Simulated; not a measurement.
# Where the states of glassy 96GeO₂-4K₂O (mol %) lie

Glassy 96GeO₂-4K₂O (mol %). The cell has 81 atoms. It was melted and quenched with a classical force field, then relaxed with the functional used here. Calculated with the PBE functional (a plane-wave cutoff of 420 eV and the Γ point alone). The curves show what each element contributes.

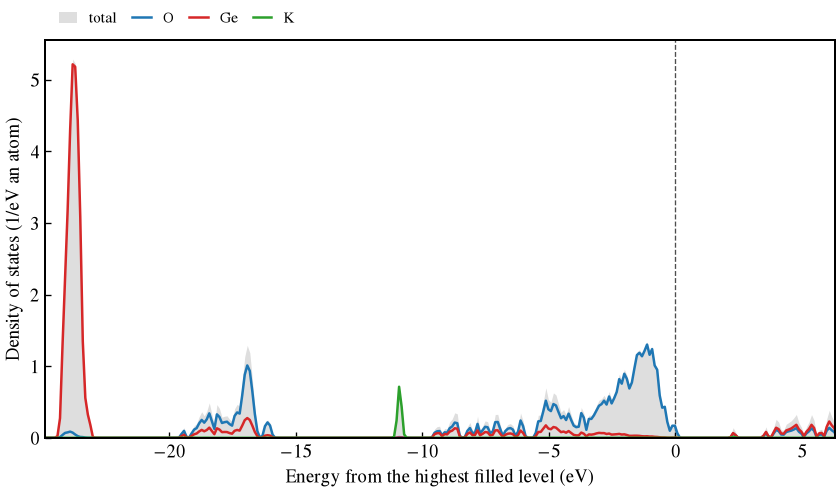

The gap between the highest filled and the lowest empty level is 2.3 eV. Only the Γ point was run; other k-points may narrow this a little. The uppermost 1.5 eV of filled states are almost all O p. The group between −11.0 and −10.7 eV holds 6 electrons a potassium atom: the K p shell. The lone peak at 2.3 eV is a single level: the Γ point catches only the bottom of that band, and more k-points would fill the empty stretch above it. Gaps from PBE are as a rule too small. Another cell of the same composition would give somewhat different levels, above all at the edges of the gap, where single levels can stand apart from the rest.

The run (SCF and DOS, PBE, K2Ge26O53, 81 atoms, k-mesh 1×1×1, cutoff 420 eV) took 27 s on 4 threads of Arm Neoverse V1, shared host.
